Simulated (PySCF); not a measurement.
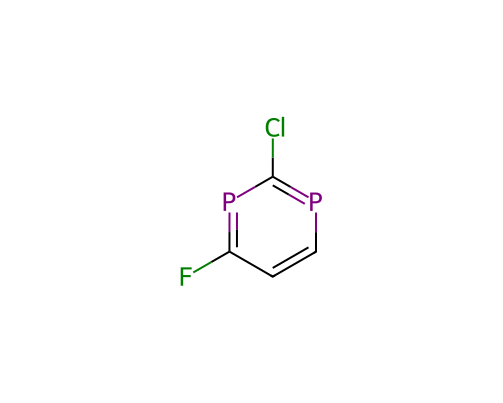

Skeletal drawing of a molecule.

Transcribe the drawing into SMILES.

Answer. Fc1ccpc(Cl)p1

Give the formula, hydrogens included.

Answer. C4H2ClFP2.

An optimisation with GFN2-xTB gave a structure of which point group?

Answer. Cs.

The parts below concern this one geometry. Atoms keep their numbers from picture to picture. The computed structure is the end point of a GFN2-xTB optimisation. No frequency run is at hand to confirm it as a minimum.

### Geometry

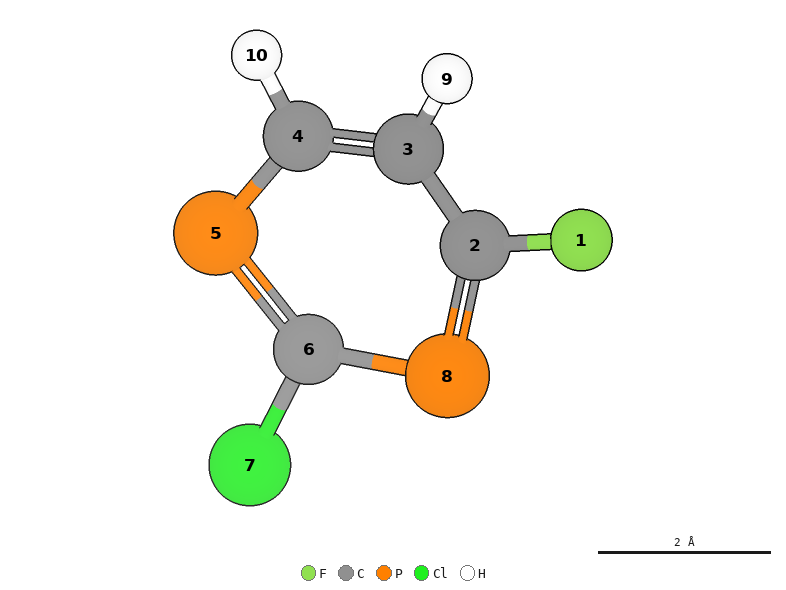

Numbered structure. No frequency run is at hand to confirm it as a minimum.

Give these bond angles: F1–C2–C3, F1–C2–P8, C3–C2–P8, C2–C3–C4, C2–C3–H9, C4–C3–H9, C3–C4–P5, C3–C4–H10, P5–C4–H10, C4–P5–C6, P5–C6–Cl7, P5–C6–P8, Cl7–C6–P8, C2–P8–C6.

```csv
angle,degrees
F1–C2–C3,115.8
F1–C2–P8,113.2
C3–C2–P8,131.1
C2–C3–C4,125.3
C2–C3–H9,116.1
C4–C3–H9,118.6
C3–C4–P5,128.7
C3–C4–H10,116.9
P5–C4–H10,114.4
C4–P5–C6,101.5
P5–C6–Cl7,113.2
P5–C6–P8,134.0
Cl7–C6–P8,112.8
C2–P8–C6,99.4
```

### Spin–spin coupling

No frequency run is at hand to confirm it as a minimum. Method: B3LYP/pcJ-1 indirect spin-spin coupling, non-relativistic, gas phase (PySCF 2.14.0). Isotopes: 13C, 19F, 1H, 31P.

Give the spin–spin coupling constants of these pairs, with the number of bonds between them: C2/P8, C6/P8, F1/C3, F1/H9.

```
  pair  bonds apart  J (Hz)
C2, P8            1   −64.7
C6, P8            1   −90.8
F1, C3            2    22.6
F1, H9            3    21.4
```

Density functionals are unreliable for couplings to fluorine, so those rows may be far off.

### Dipole moment

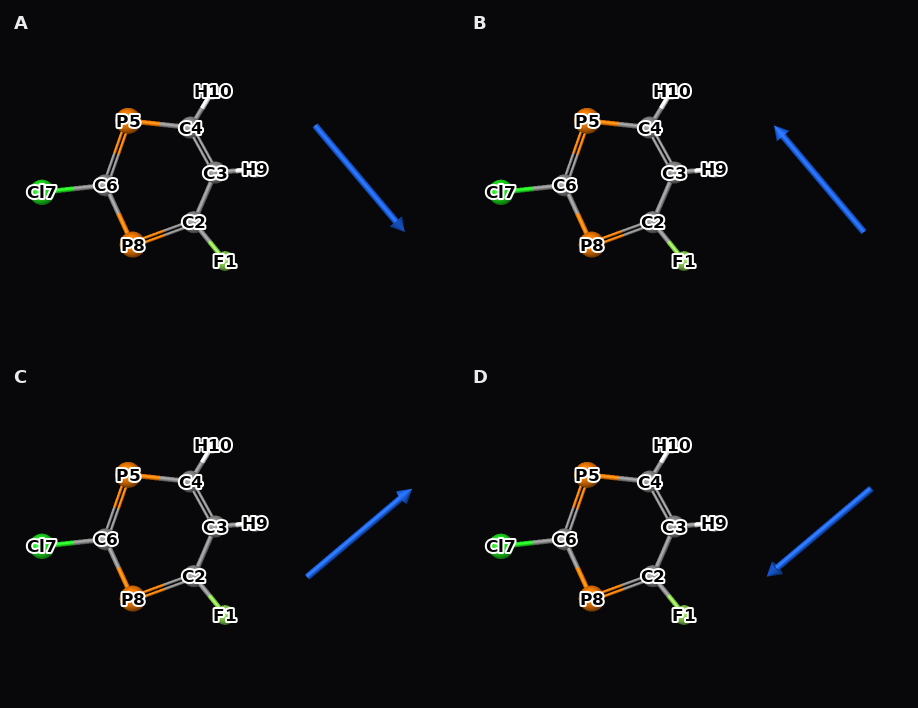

The same molecule four times, each with an arrow. No frequency run is at hand to confirm it as a minimum. Properties computed with B3LYP/pcJ-1, gas phase (PySCF 2.14.0).

Which arrow points along the dipole moment, from the negative to the positive end?

Answer. C. The dipole moment is 2.12 D; it points from the side of Cl7 to the side of H10 (the outermost atoms at the two ends).

### Quadrupole coupling

No frequency run is at hand to confirm it as a minimum. Electric field gradients from the ground-state density, B3LYP/pcJ-1 (PySCF 2.14.0), non-relativistic apart from any core potentials.

Give the largest field-gradient component, the quadrupole coupling constant and the asymmetry for 35Cl at Cl7 (Q = −81.7 mb).

| atom | V_zz (a.u.) | e²qQ/h (MHz) | η |
| --- | --- | --- | --- |
| Cl7 | 3.927 | −75.4 | 0.10 |

The geometry is semi-empirical. Around P such bond lengths and angles can be off by a tenth of an ångström or more and by several degrees, and values that hang on the shape move with them.

Time and hardware: the B3LYP/pcJ-1 indirect spin-spin coupling run behind this (10 atoms in its input) took 96 s of wall time on one thread of Arm Neoverse V1, with a peak memory of 0.97 GiB. The host was shared, so the time is rough.
